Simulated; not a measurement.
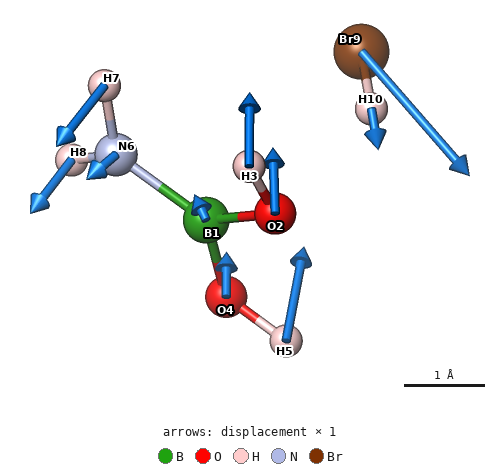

A relaxation of BNH$_{5}$O$_{2}$Br. The starting structure is drawn; blue arrows show the displacements, at their true length. The two geometries are superimposed by the best rigid fit.

The picture is a ball-and-stick view, seen face on.

The run was meant to prepare an end point of a later path (reaction) calculation, from a guessed geometry; whether the relaxed structure still is that end point isn't judged here.

The calculation used RKS LDA/def2-SVP. Set-up: no spin polarisation; force threshold 0.03 eV/Å; at most 50 steps.

Describe the change and its energy.

Answer. Over 27 accepted moves (28 points after the start) the energy falls by 42.8 kJ/mol. The largest force component goes from 0.93 to 0.023 eV/Å. The line search rejected the trial step at point 23 of the run, counted from 0. The forces were under the threshold at step 8 (counted from 0), but the run went on from there. The largest move after the best rigid fit is that of Br9, 2.15 Å. By element the largest moves are Br 2.15 Å, H 1.42 Å, O 0.95 Å, N 0.56 Å, B 0.40 Å. Among the contacts that change: H5–Br9 3.851 → 2.310 Å, O2–H10 2.197 → 1.464 Å, Br9–H10 1.507 → 1.535 Å, O4–H5 0.974 → 0.991 Å. Bond angles that change, for instance: B1–O2–H3 112.9° → 117.1°, B1–O4–H5 110.8° → 113.3°, O2–B1–N6 122.9° → 120.4°. Among other motions, groups turn about B1–O2 by about 25°. The run took 42 s on 4 threads of Intel(R) Xeon(R) Platinum 8175M CPU @ 2.50GHz (Skylake/Cascade Lake) (shared host), peak memory 0.18 GiB.
